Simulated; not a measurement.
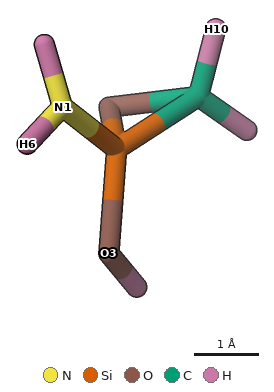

CH5NO2Si, before the relaxation. The picture is a stick view, seen from a free direction.

The start comes from PBE-D4/def2-SVP.

Computed with an electronic-structure code, RKS PBE0-D4/def2-TZVP.

Input file:
```yaml
crystal:
  periodic: [false, false, false]
  atoms:
    - {symbol: N, position_ang: [-0.049805, 1.403685, 1.064570]}
    - {symbol: Si, position_ang: [-0.139177, -0.080802, 0.228879]}
    - {symbol: O, position_ang: [-0.479656, -1.204215, 1.411578]}
    - {symbol: C, position_ang: [0.619366, -0.455951, -1.384505]}
    - {symbol: O, position_ang: [-0.880285, -0.185231, -1.279592]}
    - {symbol: H, position_ang: [-0.327463, 1.468152, 2.043792]}
    - {symbol: H, position_ang: [-0.072371, 2.299020, 0.577386]}
    - {symbol: H, position_ang: [-0.571148, -2.115889, 1.085751]}
    - {symbol: H, position_ang: [0.841450, -1.482685, -1.742515]}
    - {symbol: H, position_ang: [1.142287, 0.302718, -2.002444]}
basis:
  gaussian: {orbitals: def2-TZVP}
hamiltonian: {xc: pbe0, dispersion: d4}
relax: {f_tol: 0.005, max_steps: 150}
```

Launched with:
```bash
dft run in.yaml --threads 4 --pin off --events-out ev --progress --plain --max-ram 10444MiB
```

Q: Predict the outcome.

A: The largest move after the best rigid fit is that of H6, 0.18 Å. Largest moves by element: H 0.18 Å, N 0.11 Å, O 0.09 Å, Si 0.05 Å, C 0.04 Å. Some distances before and after: Si2–O5 1.684 → 1.635 Å, Si2–O3 1.666 → 1.630 Å, N1–Si2 1.706 → 1.679 Å, Si2–C4 1.822 → 1.797 Å. Bond angles that change, for instance: N1–Si2–O5 121.1° → 118.4°, Si2–O3–H8 114.4° → 117.0°. The energy falls by 10.1 kJ/mol in 16 accepted moves (20 points after the start). Largest force component: 1 eV/Å at the start, 0.0045 eV/Å at the end. The line search rejected the trial steps at points 3, 6, 9, 11 of the run, counted from 0. Cost: 56 s on 4 threads of Intel Xeon Platinum 8375C @ 2.90GHz (shared host).

Step by step:

| step | E − E(0), kJ/mol | largest force component, eV/Å | note |
| --- | --- | --- | --- |
| 0 | 0.00 | 1.0421 |  |
| 1 | -7.23 | 0.6933 |  |
| 2 | -9.56 | 0.0789 |  |
| 3 | -9.17 | 0.2600 | rejected |
| 4 | -9.81 | 0.0349 |  |
| 5 | -9.92 | 0.1469 |  |
| 6 | -9.66 | 0.2262 | rejected |
| 7 | -9.97 | 0.0381 |  |
| 8 | -9.98 | 0.0157 |  |
| 9 | -9.91 | 0.1702 | rejected |
| 10 | -9.99 | 0.0085 |  |
| 11 | -9.99 | 0.1754 | rejected |
| 12 | -10.00 | 0.0173 |  |
| 13 | -10.03 | 0.0673 |  |
| 14 | -10.03 | 0.1092 |  |
| 15 | -10.04 | 0.0728 |  |
| 16 | -10.05 | 0.0480 |  |
| 17 | -10.07 | 0.0238 |  |
| 18 | -10.07 | 0.0177 |  |
| 19 | -10.07 | 0.0106 |  |
| 20 | -10.07 | 0.0045 |  |

Final geometry:

```xyz
10

N    -0.1593    1.3902    1.0327
Si   -0.1816   -0.0717    0.2082
O    -0.5313   -1.1861    1.3445
C     0.6274   -0.4677   -1.3467
O    -0.8480   -0.1125   -1.2842
H    -0.1457    1.4447    2.0353
H    -0.1645    2.2821    0.5725
H    -0.4818   -2.1060    1.0812
H     0.7805   -1.4839   -1.7084
H     1.1876    0.2596   -1.9320
```

The end point in the same view:

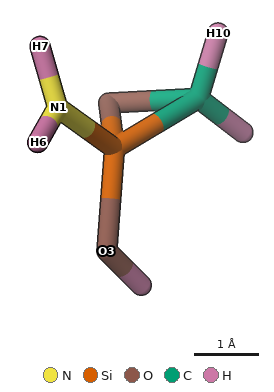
